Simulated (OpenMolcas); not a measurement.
# GaHClO (SMILES [O][GaH][Cl]): a chain of runs, part 3 of 4

OpenMolcas 26.06. Earlier steps stand in the parts before.

### Step 5. The energy along one coordinate at SC-NEVPT2(3,3)/ANO-RCC-VDZP (DKH2, pt2 variant SC-NEVPT2) (run 4)

Contents of step4.input:

```
>>> EXPORT MOLCAS_PRINT=2
>>> COPY $CurrDir/step2.RasOrb $Project.RasOrb
>>> ForEach K in (1, 2, 3, 4, 5, 6, 7, 8, 9)
&gateway
coord=$CurrDir/point$K.xyz
basis=ANO-RCC-VDZP
group=NoSym
&seward
&rasscf
fileorb=$Project.RasOrb
spin=2
nactel=3 0 0
inactive=27
ras2=3
orblisting=Nothing
&caspt2
sc-nevpt2
frozen=15
>>> EndDo
```

Run with:

```console
$ export MOLCAS_MEM=1860
$ pymolcas step4.input > step4.log
```

Standard output:

```text
--- Start Module: gateway ---

                                              &GATEWAY

                       available to each process: 1.9 GB of memory, 1 thread

++    Symmetry information:
      ---------------------

                    Character Table for C1

                             E
                    a        1  x, y, xy, Rz, z, xz, Ry, yz, Rx, I
--

++    Basis set information:
      ----------------------

      Basis set label: O.ANO-RCC...3S2P1D.

      Electronic valence basis set:
      ------------------
      Associated Effective Charge   8.000000 au
      Associated Actual Charge      8.000000 au
      Nuclear Model: Point charge

      Shell  nPrim  nBasis  Cartesian Spherical Contaminant
         s      14       3        X
         p       9       2        X
         d       4       1                 X

      Basis set label: GA.ANO-RCC...5S4P2D.

      Electronic valence basis set:
      ------------------
      Associated Effective Charge  31.000000 au
      Associated Actual Charge     31.000000 au
      Nuclear Model: Point charge

      Shell  nPrim  nBasis  Cartesian Spherical Contaminant
         s      20       5        X
         p      17       4        X
         d      11       2                 X

      Basis set label: CL.ANO-RCC...4S3P1D.

      Electronic valence basis set:
      ------------------
      Associated Effective Charge  17.000000 au
      Associated Actual Charge     17.000000 au
      Nuclear Model: Point charge

      Shell  nPrim  nBasis  Cartesian Spherical Contaminant
         s      17       4        X
         p      12       3        X
         d       5       1                 X

      Basis set label: H.ANO-RCC...2S1P.

      Electronic valence basis set:
      ------------------
      Associated Effective Charge   1.000000 au
      Associated Actual Charge      1.000000 au
      Nuclear Model: Point charge

      Shell  nPrim  nBasis  Cartesian Spherical Contaminant
         s       8       2        X
         p       4       1        X
--

++    Molecular structure info:
      -------------------------

                    ************************************************
                    **** Cartesian Coordinates / bohr, angstrom ****
                    ************************************************

     Center  Label                x              y              z                     x              y              z
        1      O1              -2.953685      -0.172991      -0.372512             -1.563023      -0.091543      -0.197125
        2      GA2              0.058393       0.272687      -0.115651              0.030900       0.144300      -0.061200
        3      CL3              1.985535      -2.942870       1.339438              1.050700      -1.557300       0.708800
        4      H4               1.348698       2.778842      -0.861148              0.713700       1.470500      -0.455700

                    ***************************************
                    *    InterNuclear Distances / bohr    *
                    ***************************************

               1 O1            2 GA2           3 CL3           4 H4
    1 O1       0.000000
    2 GA2      3.055687        0.000000
    3 CL3      5.915987        4.021315        0.000000
    4 H4       5.240476        2.915727        6.163290        0.000000

                    *******************************************
                    *    InterNuclear Distances / angstrom    *
                    *******************************************

               1 O1            2 GA2           3 CL3           4 H4
    1 O1       0.000000
    2 GA2      1.617000        0.000000
    3 CL3      3.130606        2.127988        0.000000
    4 H4       2.773140        1.542936        3.261472        0.000000
--

            Nuclear Potential Energy            250.11720370 au

--- Stop Module: gateway /rc=_RC_ALL_IS_WELL_ ---

--- Start Module: seward ---

                                              &SEWARD

                       available to each process: 1.9 GB of memory, 1 thread

               SEWARD will generate:
                  Multipole Moment integrals up to order  2
                  Kinetic Energy integrals
                  Nuclear Attraction integrals (point charge)
                  One-Electron Hamiltonian integrals
                  Velocity integrals
                  Relativistic Douglas-Kroll-Hess integrals:
                    - Parametrization         : EXP
                    - DKH order of Hamiltonian: 2
                    - DKH order of Properties : 0
                         - multipole moment operators
                         - electric potential operators
                         - contact operators
                  Orbital angular momentum around (  0.2281  -0.6955   0.2650 )
                  Velocity quadrupole around (  0.2281  -0.6955   0.2650 )
                  Atomic mean-field integrals
                  Two-Electron Repulsion integrals

                   Integrals are discarded if absolute value <: 1.00E-14
                   Integral cutoff threshold is set to       <: 1.00E-16

            Nuclear Potential Energy            250.11720370 au

      Basis set specifications :
      Symmetry species         a
      Basis functions           64

--- Stop Module: seward /rc=_RC_ALL_IS_WELL_ ---
--- Module seward spent 7 seconds ---

--- Start Module: rasscf ---

                                              &RASSCF

                       available to each process: 1.9 GB of memory, 1 thread

      Header of the ONEINT file:
      --------------------------

      OrdInt status: non-squared

[... 77 lines left out ...]
                                         RASSCF iterations: Energy and convergence statistics
[... 23 lines left out ...]
      conf/sym  111     Coeff  Weight
[... 24 lines left out ...]
      Final state energy(ies):
[... 115 lines left out ...]
      Spin density orbitals for root   1 are written to the SPDORB.1 file
[... 93 lines left out ...]
      Reference energy:       -2478.6131694590
[... 16 lines left out ...]
      Total energy:           -2479.1527223668
[... 268 lines left out ...]
      Convergence after 12 iterations
[... 16 lines left out ...]
      Natural orbitals and occupation numbers for root  1
[... 23 lines left out ...]
::    RASSCF root number  1 Total energy:  -2478.63583107
[... 121 lines left out ...]
 ###    WARNING: User changed nr of frozen orbitals.                         ###
[... 84 lines left out ...]
      Total energy:           -2479.1752983325
[... 15 lines left out ...]
      Reference weight:           0.86626
[... 274 lines left out ...]
      Note: transformation to natural orbitals
[... 13 lines left out ...]
      *                                                    Final results                                                     *
[... 20 lines left out ...]
      Von Neumann Entropy (Root   1) =  0.64423
[... 166 lines left out ...]
      Imaginary shift                            0.00
[... 40 lines left out ...]
      Reference weight:           0.86336
[... 27 lines left out ...]
::    SC-NEVPT2 Root  1     Total energy:  -2479.16698654
[... 263 lines left out ...]
      printout of CI-coefficients larger than  0.05 for root  1
[... 13 lines left out ...]
++    Final optimization conditions:
[... 46 lines left out ...]
      Dipole Moment (debye):
[... 156 lines left out ...]
 Compute H0 matrices for state    1
[... 29 lines left out ...]
  FINAL SC-NEVPT2 RESULT:
[... 194 lines left out ...]
      Nuclear repulsion energy =  214.19587329
[... 90 lines left out ...]
      energy=   -2478.568801
[... 17 lines left out ...]
      RASSCF energy for state  1                  -2478.56880113
[... 122 lines left out ...]
      Natural orbitals for root   1 are written to the RASORB.1 file
[... 92 lines left out ...]
  FINAL PC-NEVPT2 RESULT:
[... 15 lines left out ...]
      Reference energy:       -2478.5688011338
[... 260 lines left out ...]
                                         RASSCF iterations: Energy and convergence statistics
[... 23 lines left out ...]
      conf/sym  111     Coeff  Weight
[... 26 lines left out ...]
      Final state energy(ies):
[... 113 lines left out ...]
      Spin density orbitals for root   1 are written to the SPDORB.1 file
[... 93 lines left out ...]
      Reference energy:       -2478.5463659707
[... 16 lines left out ...]
      Total energy:           -2479.0592293405
[... 268 lines left out ...]
      Convergence after 11 iterations
[... 18 lines left out ...]
      Natural orbitals and occupation numbers for root  1
[... 23 lines left out ...]
::    RASSCF root number  1 Total energy:  -2478.53827338
[... 123 lines left out ...]
 ###    WARNING: User changed nr of frozen orbitals.                         ###
[... 84 lines left out ...]
      Total energy:           -2479.0449769449
[... 15 lines left out ...]
      Reference weight:           0.87140
[... 274 lines left out ...]
      Note: transformation to natural orbitals
[... 14 lines left out ...]
      *                                                    Final results                                                     *
[... 20 lines left out ...]
      Von Neumann Entropy (Root   1) =  1.49416
[... 168 lines left out ...]
      Imaginary shift                            0.00
[... 40 lines left out ...]
      Reference weight:           0.87189
[... 27 lines left out ...]
::    SC-NEVPT2 Root  1     Total energy:  -2479.04055753
[... 263 lines left out ...]
      printout of CI-coefficients larger than  0.05 for root  1
[... 14 lines left out ...]
++    Final optimization conditions:
[... 46 lines left out ...]
      Dipole Moment (debye):
[... 32 lines left out ...]
++    Static properties:
      ------------------

      LoProp Charges per center

                   O1       GA2      CL3      H4
      Nuclear      8.0000  31.0000  17.0000   1.0000
      Electronic  -8.0002 -30.5795 -17.3366  -1.0838

      Total       -0.0002   0.4205  -0.3366  -0.0838
--

      Natural Bond Order analysis for root number:  1

++    Natural Bond Order analysis
      ---------------------------
      Based on LoProp computed density
      -------------------------------------------------------------------------------------
      Atom A       Atom B       Bond Order
      -------------------------------------------------------------------------------------
      NBO located      1.000 non-bonded electrons on atom O1
      NBO located      1.000 non-bonded electrons on atom O1
      NBO located      1.017 non-bonded electrons on atom GA2
      NBO located      0.997 non-bonded electrons on atom GA2
      NBO located      0.998 non-bonded electrons on atom GA2
      NBO located      1.001 non-bonded electrons on atom GA2
      NBO located      0.999 non-bonded electrons on atom GA2
      NBO located      0.999 non-bonded electrons on atom GA2
      NBO located      1.000 non-bonded electrons on atom GA2
      NBO located      1.000 non-bonded electrons on atom GA2
      NBO located      1.000 non-bonded electrons on atom GA2
      NBO located      1.000 non-bonded electrons on atom GA2
      NBO located      1.000 non-bonded electrons on atom GA2
      NBO located      1.000 non-bonded electrons on atom GA2
      NBO located      1.000 non-bonded electrons on atom GA2
      NBO located      1.000 non-bonded electrons on atom GA2
      NBO located      1.009 non-bonded electrons on atom CL3
      NBO located      1.000 non-bonded electrons on atom CL3
      NBO located      1.000 non-bonded electrons on atom CL3
      NBO located      1.000 non-bonded electrons on atom CL3
      NBO located      1.000 non-bonded electrons on atom CL3
      NBO located      1.000 non-bonded electrons on atom CL3
      The remaining    6.862 electrons are to be considered as diffuse
--

--

      Average orbitals are written to the RASORB file
      Natural orbitals for root   1 are written to the RASORB.1 file
      Spin density orbitals for root   1 are written to the SPDORB.1 file

--- Stop Module: rasscf /rc=_RC_ALL_IS_WELL_ ---
--- Module rasscf spent 1 second ---

--- Start Module: caspt2 ---

                                              &CASPT2

                       available to each process: 1.9 GB of memory, 1 thread

 ###############################################################################
 ###    WARNING: User changed nr of frozen orbitals.                         ###
 ###############################################################################

++    Wave function specifications:
      -----------------------------

      Number of closed shell electrons          24
      Number of electrons in active shells       3
      Max number of holes in RAS1 space          0
      Max number of electrons in RAS3 space      0
      Number of inactive orbitals               12
      Number of active orbitals                  3
      Number of secondary orbitals              34
      Spin quantum number                      0.5
      State symmetry                             1
      Number of CSFs                             8
      Number of CASSCF root(s) available         1
      NEVPT2 state passed to geometry opt.       1
      A file JOBMIX will be created
      This is a CASSCF or RASSCF reference function
--

++    Orbital specifications:
      -----------------------

      Symmetry species                           1
                                                 a
      Frozen orbitals                           15
      Inactive orbitals                         12
      Active orbitals                            3
      Secondary orbitals                        34
      Deleted orbitals                           0
      Number of basis functions                 64
--

++    NEVPT2 specifications:
      ----------------------

      Type of calculation                        SS-NEVPT2
      Internal contraction for energies          partially and strongly contracted
                                                 (PC-NEVPT2 and SC-NEVPT2)
      Denominator threshold for SC-NEVPT2        1.00E-09
      Fock operator                              state-specific
      0th-order Hamiltonian                      DYALL
      IPEA shift                                 0.00
      Real shift                                 0.00
      Imaginary shift                            0.00
      The input orbitals will be transformed to quasi-canonical
--

--------------------------------------------------------------------------------
 Estimated memory requirements:
  POLY3 :                   250248
  RHS:                      301212
  SIGMA :                   342820
  PRPCTL:                        0
 Available workspace:    232488678

++ NEVPT2 computation for group   1

********************************************************************************
 Multi-State initialization phase begins for group   1
--------------------------------------------------------------------------------
********************************************************************************
 Compute H0 matrices for state    1
--------------------------------------------------------------------------------
--------------------------------------------------------------------------------
 H0 matrices have been computed.

********************************************************************************
  NEVPT2 EQUATION SOLUTION
--------------------------------------------------------------------------------

  Total nr of NEVPT2 parameters:
   Before reduction:      154245
   After  reduction:      150582

 Variance of |WF0>:       2.3353515503
-----------------------------------------------------------------------------------------------------------------------------

  FINAL PC-NEVPT2 RESULT:

      Reference energy:       -2478.5357462435
      E2 (Non-variational):      -0.5036934421
      E2 (Variational):          -0.5036934421
      Total energy:           -2479.0394396857
      Residual norm:              0.0000000000
      Reference weight:           0.87202

      Contributions to the PC-NEVPT2 correlation energy
      Active & Virtual Only:         -0.0049790944
      One Inactive Excited:          -0.0779312895
      Two Inactive Excited:          -0.4207830582

  FINAL SC-NEVPT2 RESULT:

      Reference energy:       -2478.5357462435
      E2 (Non-variational):      -0.5036906172
      E2 (Variational):          -0.5036906172
      Total energy:           -2479.0394368607
      Residual norm:              0.0000000000
      Reference weight:           0.87202

      Contributions to the SC-NEVPT2 correlation energy
      Active & Virtual only:         -0.0049786006
      One Inactive Excited:          -0.0779289611
      Two Inactive Excited:          -0.4207830555

   (Skip denominator check etc. with SC-NEVPT2 wavefunction)

   (Skipping property calculation,
    use PROP keyword to activate)
--

  Total SC-NEVPT2 energies:
::    SC-NEVPT2 Root  1     Total energy:  -2479.03943686

  A NEW JOBIPH FILE NAMED 'JOBMIX' IS PREPARED.
********************************************************************************
--- Stop Module: caspt2 /rc=_RC_ALL_IS_WELL_ ---

>>> END FOREACH

.##################.
.# Happy landing! #.
.##################.

    Timing: Wall=80.07 User=69.65 System=10.12
```

It took 81 s on 1 thread of Intel Xeon 6975P-C (Granite Rapids), shared host; peak memory 0.41 GiB.

The scan, from its lowest point:

| Ga2–O1 (Å) | energy (kJ/mol) |
| --- | --- |
| 1.617 | 57.1 |
| 1.796 | 0.0 |
| 1.976 | 19.6 |
| 2.245 | 98.6 |
| 2.605 | 212.0 |
| 3.054 | 302.5 |
| 3.593 | 340.4 |
| 4.311 | 351.6 |
| 5.389 | 354.5 |

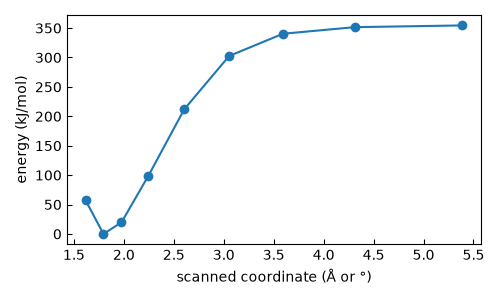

Energy along the scan.

(Part 3 of 4 ends here.)
